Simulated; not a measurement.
## Single-point calculation of BN

- system: BN (P6₃mc, 8 atoms in the cell)
- method: DFT, PBE, plane waves, PAW, no spin polarisation

The structure was made by a generator, so it may or may not be a known phase.

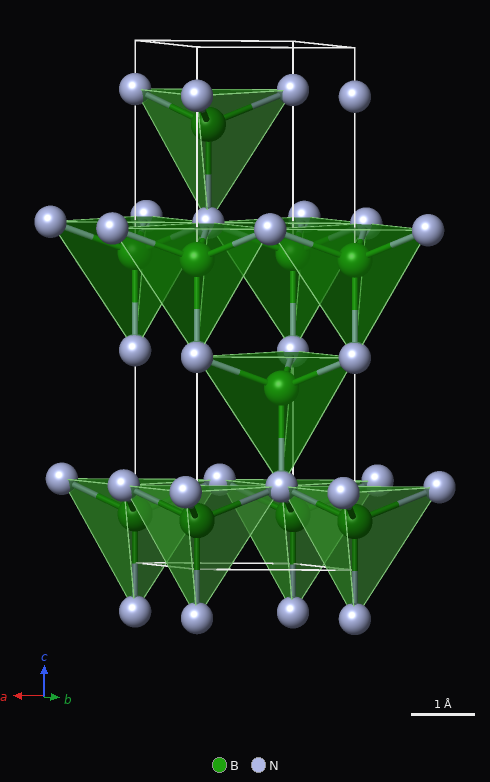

*The input geometry (polyhedral view of the cell of the calculation, seen at an oblique angle; polyhedra are completed across the faces of the cell).*

### Key numbers

```csv
quantity,value
outcome,converged
space group (tolerance 0.01 Å),P6₃mc (186)
electrons treated,32
free energy,−2169.0466 eV
Fermi energy,11.109 eV
gap on the k-point mesh,5.50 eV
pressure,0.01 GPa
largest force (length of the vector),under 0.001 eV/Å
hardware,"1 thread of Arm Neoverse V1, 24 GiB of memory available, shared host"
wall time,7.2 s
peak memory,0.31 GiB
```

### Remarks

Settings chosen away from the usual ones: scf.initial_density.chi_scale set to 0.1.

### The input
```yaml
crystal:
  lattice:
    - [2.5585553649, 0.0, 0.0]
    - [-1.2792776824, 2.215773943, 0.0]
    - [0.0, 0.0, 8.4091843599]
  atoms:
    - { symbol: B, position: [0.0, 0.0, 0.0933732173] }
    - { symbol: B, position: [0.0, 0.0, 0.5933732173] }
    - { symbol: B, position: [0.3333333333, 0.6666666667, 0.3440583362] }
    - { symbol: B, position: [0.6666666667, 0.3333333333, 0.8440583362] }
    - { symbol: "N", position: [0.0, 0.0, 0.4067451358] }
    - { symbol: "N", position: [0.0, 0.0, 0.9067451358] }
    - { symbol: "N", position: [0.3333333333, 0.6666666667, 0.1558233107] }
    - { symbol: "N", position: [0.6666666667, 0.3333333333, 0.6558233107] }
basis:
  ecutwfc: 420
kpoints:
  mp_grid: { grid: [12, 12, 4] }
hamiltonian:
  xc: pbe
scf:
  occupations: { method: fixed }
  initial_density: { chi_scale: 0.1 }
output:
  forces: true
  eigenvalues: true
  stress: true
```

Run as:
```bash
dft run input.yaml --threads 1 --pin off --max-ram 2560MiB --backend cpu --events-out ev --progress --plain --runs-dir out
```

### Output
```
Engine: dft, aarch64-unknown-linux-gnu
Pseudopotentials: kind: paw
Pseudopotential: B, paw, valence charge 3, recommended cutoff 420 eV (normal), B.paw
Pseudopotential: N, paw, valence charge 5, recommended cutoff 420 eV (normal), N.paw
Functional definition: PBE
  parameter kappa = 0.804
  parameter beta = 0.06672455060314922
  exchange = pbe_x(kappa = kappa, mu = beta*pi^2/3)
  correlation = pbe_c(beta = beta)
Crystal: 8 atoms, lattice volume = 47.673 Å³
Basis set: ecut = 420 eV, 947 PW (Γ), exchange–correlation on 36×36×120 points (8 copies of the dense FFT grid, shifted against one another)
Bands: 24, of which v1, the nominal top of the filled ones, is band 16 counted from 1 (15 counted from 0)
Symmetry: 12 space group operations
Space group: P63mc (ITA 186), of the structure as read, at distance tolerance 3.6e-5 Å
k-points: 57 of 576 (time reversal used)
Non-local potential: B, projectors of the file, l = 0: 2, l = 1: 2, l = 2: 1
Non-local potential: N, projectors of the file, l = 0: 2, l = 1: 2, l = 2: 1
PAW form: soft (Blöchl's): semilocal exchange-correlation on the pseudo side does not see the compensation charge
PAW one-centre angular grid: B, 110 points (default); XC on 64 Gauss nodes
PAW one-centre angular grid: N, 110 points (default); XC on 64 Gauss nodes
Initial density: superposition of atomic densities (chi_scale 0.1, normalization cell, long waves kept (reshape's long-wave potential 0.00 eV rms))
Initial wavefunctions: pseudopotential atomic-orbital guess
Functional: x = pbe(κ = 0.804, μ = 0.2195149727645171), c = pbe(β = 0.06672455060314922)
SCF iter   1: F=—  HF=-2171.649161 eV  |F-HF|=—  |Δ(HF+E_count)|=         —  Δρ=1.44e-1  dr2=8.03e0  ethr=3.10e-3  ⟨swp⟩=5.3  Hψ=5574  notcnv=0  defer=329
preconditioner: auto → none  [insulator: Δε(μ)=6.655 eV  Ē_g=18.101 eV  n_scr=6 (ndim 8)  ℏωp=30.4 eV  f_vac=0.000  ε∞_Penn≈3.8]
SCF iter   2: F=—  HF=-2169.279895 eV  |F-HF|=—  |Δ(HF+E_count)|=    2.37e0  Δρ=6.33e-2  dr2=1.01e0  ethr=3.10e-3  ⟨swp⟩=2.9  Hψ=3131  notcnv=0  defer=308
SCF iter   3: F=—  HF=-2169.061010 eV  |F-HF|=—  |Δ(HF+E_count)|=   2.19e-1  Δρ=2.29e-2  dr2=1.48e-1  ethr=3.10e-3  ⟨swp⟩=2.2  Hψ=2057  notcnv=0  defer=272
automatic band count: iteration 3 solves 23 bands in place of 24: the levels show a gap, and the empty bands left out lie too high to hold charge; the band table lists the bands solved (type scf.n_extra_bands for more)
SCF iter   4: F=—  HF=-2169.046250 eV  |F-HF|=—  |Δ(HF+E_count)|=   1.48e-2  Δρ=2.87e-3  dr2=1.67e-3  ethr=4.64e-4  ⟨swp⟩=3.0  Hψ=2243  notcnv=0  defer=283
SCF iter   5: F=—  HF=-2169.046688 eV  |F-HF|=—  |Δ(HF+E_count)|=   4.38e-4  Δρ=5.15e-4  dr2=1.06e-4  ethr=5.21e-6  ⟨swp⟩=2.1  Hψ=2019  notcnv=0  defer=283
SCF iter   6: F=—  HF=-2169.046659 eV  |F-HF|=—  |Δ(HF+E_count)|=   2.89e-5  Δρ=1.82e-4  dr2=1.04e-5  ethr=3.31e-7  ⟨swp⟩=2.0  Hψ=1854  notcnv=0  defer=211
SCF iter   7: F=—  HF=-2169.046588 eV  |F-HF|=—  |Δ(HF+E_count)|=   7.08e-5  Δρ=2.79e-5  dr2=1.32e-7  ethr=3.24e-8  ⟨swp⟩=2.0  Hψ=2103  notcnv=0  defer=110
SCF iter   8: F=-2169.046588 eV  HF=-2169.046588 eV  |F-HF|=6.83e-8  |Δ(HF+E_count)|=   1.65e-7  Δρ=1.29e-5  dr2=8.97e-8  ethr=3.13e-10  ⟨swp⟩=11.4  Hψ=7172  notcnv=0
SCF 1 converged in 8 iterations: F = -2169.046588 eV  dr2 = 8.97e-8
  greatest PAW one-centre occupation: 0.787 electrons in one spin orbital (limit 2), on the N atom at site 5 (counted from 0), in its partial waves of l = 0
```

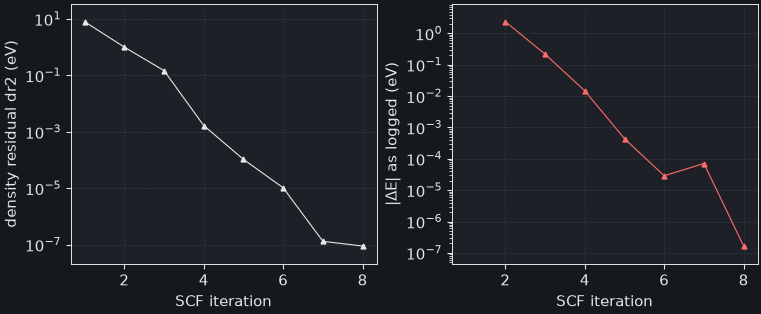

*Convergence of the self-consistent field: density residual dr2 and size of the energy change against the SCF iteration.*

The residual falls at every step.

```
SCF converged after 8 iterations
Free energy (F): -2169.046588 eV
Harris-Foulkes:  -2169.046588 eV  (|F-HF|=6.83e-8)
Internal energy: -2169.046588 eV  (E = F + TS)
E sigma→0 (E₀):  -2169.046588 eV
Fermi energy:    11.108709 eV
--- Per-component energies (eV) ---
  E_band       = 102.538637
  E_kinetic    = 740.441170
  E_local      = -706.618305  (includes V_loc(G=0)·N_el)
  E_nonlocal   = 226.076671
  E_hartree    = 198.244185
  E_xc         = -373.316506
  E_vxc        = -464.307742  (∫ρ·V_xc dr)
  E_paw        = -825.594879  (= ΣΔE_a)
  E_vpaw       = -89.539760  (= ΣTr[D̂ρ^β])
  E_aug_tail   = 0.000404  (compensation charges beyond the density's cutoff)
  E_ewald      = -1428.279328
  E_smearing   = -0.000000  (= −TS)
  E_closure    = -0.000000  (closes the sum)
  Σ components = -2169.046588   (vs F -2169.046588, Δ=0.00e0)
--- Forces (eV/Å), atoms counted from 1 ---
  atom   1  B      0.00000000     0.00000000    -0.00003751
  atom   2  B     -0.00000000    -0.00000000    -0.00003751
  atom   3  B     -0.00000000    -0.00000000     0.00027831
  atom   4  B      0.00000000     0.00000000     0.00027831
  atom   5  N      0.00000000     0.00000000     0.00004260
  atom   6  N     -0.00000000    -0.00000000     0.00004260
  atom   7  N      0.00000000     0.00000000    -0.00028742
  atom   8  N     -0.00000000     0.00000000    -0.00028742
  max |Σ_I F_I| component: 8.05e-6 eV/Å
--- Stress (GPa, compression-positive) ---
        0.003352      -0.000000       0.000000
       -0.000000       0.003352       0.000000
        0.000000       0.000000       0.008657
  P = ⅓ Tr σ = 0.0051 GPa (0.051 kbar)
--- Band table (eV; the first three rows and the last of 57) ---
  k-point 0: bands = ["-9.1065", "-7.6847", "-7.6140", "-4.9593", "0.3899", "5.5245", "5.5869", "9.0916", "9.0916", "9.9184", "9.9184", "10.0216", "10.0216", "10.9818", "11.1087", "11.1087", "19.6792", "19.6792", "19.8210", "20.3177", "20.7963", "20.7973", "20.7973"]
  k-point 1: bands = ["-9.0128", "-8.2750", "-6.8863", "-5.2968", "0.8912", "3.7505", "7.4054", "9.1522", "9.1522", "9.6090", "9.6090", "10.3669", "10.3669", "10.4580", "11.0083", "11.0083", "19.8093", "19.8093", "19.9945", "20.3060", "20.5627", "20.5627", "20.7847"]
  k-point 2: bands = ["-8.7334", "-8.7334", "-6.0506", "-6.0506", "2.1297", "2.1297", "9.1308", "9.1308", "9.3297", "9.3297", "9.3297", "9.3297", "10.7363", "10.7363", "10.7363", "10.7363", "20.1488", "20.1488", "20.1488", "20.1488", "20.2276", "20.2276", "20.8175"]
  k-point 56: bands = ["-3.8481", "-3.8481", "-3.7444", "-3.7444", "2.0890", "2.0890", "3.0200", "3.0200", "3.7107", "3.7107", "4.4730", "4.4730", "7.1598", "7.1598", "7.3505", "7.3505", "17.9229", "17.9229", "22.1974", "22.1974", "22.5176", "22.5176", "24.0552"]
```

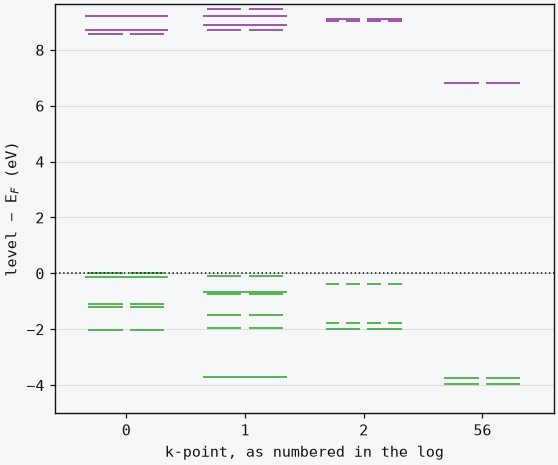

*Kohn–Sham levels near the Fermi level (dotted) at the few k-points that the log prints; levels within 0.02 eV of each other stand side by side.*

Among these points the highest filled and lowest empty levels are 6.81 eV apart; the gap on the full mesh, 5.50 eV, has an edge at a point that isn't printed.
